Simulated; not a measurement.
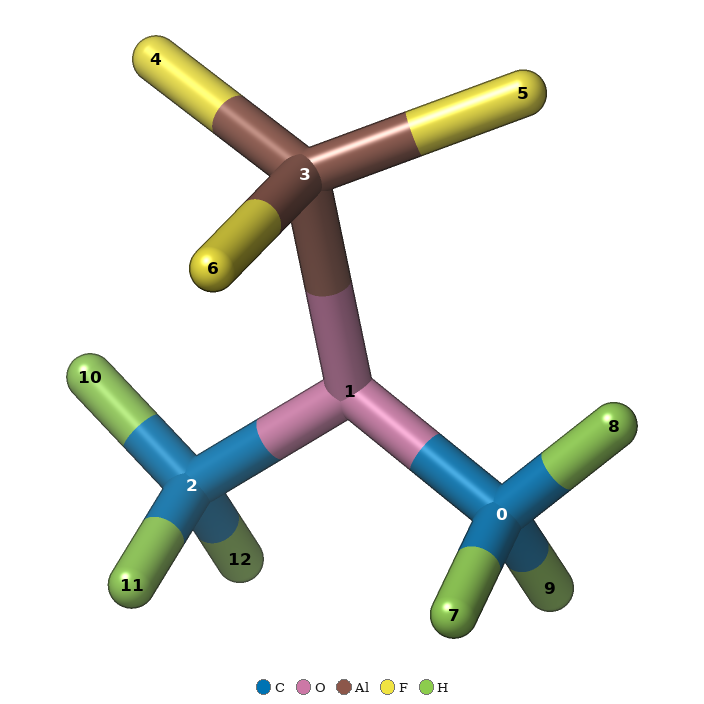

Starting geometry of the run. Atoms are numbered from 0, in the order of the input.

Input file:

```yaml
crystal:
  periodic: [false, false, false]
  atoms:
    - {symbol: C, position_ang: [-0.214206, 0.254495, 1.432758]}
    - {symbol: O, position_ang: [0.252103, 0.166007, 0.082506]}
    - {symbol: C, position_ang: [1.114721, -0.949536, -0.162257]}
    - {symbol: Al, position_ang: [-0.889953, 0.757478, -1.315433]}
    - {symbol: F, position_ang: [0.179651, 0.770097, -2.576731]}
    - {symbol: F, position_ang: [-1.397107, 2.199356, -0.683884]}
    - {symbol: F, position_ang: [-2.023433, -0.448924, -1.348704]}
    - {symbol: H, position_ang: [-0.808582, -0.628322, 1.678484]}
    - {symbol: H, position_ang: [-0.822809, 1.153719, 1.497788]}
    - {symbol: H, position_ang: [0.647833, 0.332436, 2.097083]}
    - {symbol: H, position_ang: [1.426717, -0.884524, -1.202286]}
    - {symbol: H, position_ang: [0.575232, -1.882052, 0.017728]}
    - {symbol: H, position_ang: [1.980434, -0.874829, 0.497647]}
basis:
  gaussian: {orbitals: def2-SVP}
magnetization: {spin_polarized: true, initial_magnetization: 0}
hamiltonian: {xc: {name: PBE}}
md: {timestep: 1 fs, n_steps: 20, ensemble: nvt_nose_hoover, temperature: 700, initial_velocities: maxwell_boltzmann, seed: 311}
```

Command:

```sh
dft run in.yaml --threads 4 --pin off --events-out ev --progress --plain --max-ram 11315MiB
```

Result (its end):

```
mean field -18944.13457156 eV, -696.1841047091 hartree, gradient 1.2e-5 eV, S^2 0.000000; 1 other end points of the search recorded, 0 dependent functions left out
the calculation of the forces begins
reference -18944.13461682 eV, -696.1841063724 hartree; 33, 33 occupied and 99, 99 virtual orbitals, 1444 factors
md step    20: t =    20.00 fs  T =   395.6 K  F+E_penalty+E_count = -18944.13457156 eV  E_kin = 0.562430 eV  conserved = -18943.57984732 eV  (32 SCF iters)
Total energy: -18944.13461682 eV, -696.1841063724 hartree
Atom 0 at    -0.390387     0.280510     1.369001 Å, force     1.796075    -0.942307     0.499624 eV/Å
Atom 1 at     0.247162     0.133091     0.068563 Å, force    -0.233762     1.046718    -0.612596 eV/Å
Atom 2 at     1.196757    -0.917235    -0.193989 Å, force    -2.359138    -1.821084     1.223221 eV/Å
Atom 3 at    -0.909137     0.802943    -1.382941 Å, force     1.305457    -0.702619    -0.133329 eV/Å
Atom 4 at     0.261214     0.729457    -2.673274 Å, force    -1.225836     0.183769     1.020203 eV/Å
Atom 5 at    -1.394506     2.187862    -0.566463 Å, force    -0.020657     0.270829    -0.402795 eV/Å
Atom 6 at    -1.996376    -0.472604    -1.190307 Å, force    -0.178123     0.095970    -0.465837 eV/Å
Atom 7 at    -1.302215    -0.318862     1.363661 Å, force    -0.569426    -0.043787     0.140146 eV/Å
Atom 8 at    -0.501217     1.333173     1.635885 Å, force    -0.508828     0.524187    -0.591526 eV/Å
Atom 9 at     0.317662    -0.070943     2.163244 Å, force    -0.185718    -0.361482    -0.329541 eV/Å
Atom 10 at     1.370398    -1.019526    -1.256110 Å, force     0.471264     0.842154    -0.840395 eV/Å
Atom 11 at     0.688899    -1.941238     0.016570 Å, force     0.704340     1.096117     0.298368 eV/Å
Atom 12 at     2.042768    -0.726692     0.450410 Å, force     1.004351    -0.188464     0.194458 eV/Å
Dipole moment:     0.516149    -0.385075     0.720017 e Å
```

Self-consistency was reached.

Run time: a run of the calculation behind this (13 atoms in its input) took 61 s (wall time) on 4 threads of Intel Xeon Platinum 8259CL. The host was shared with other jobs. The program was a development build.
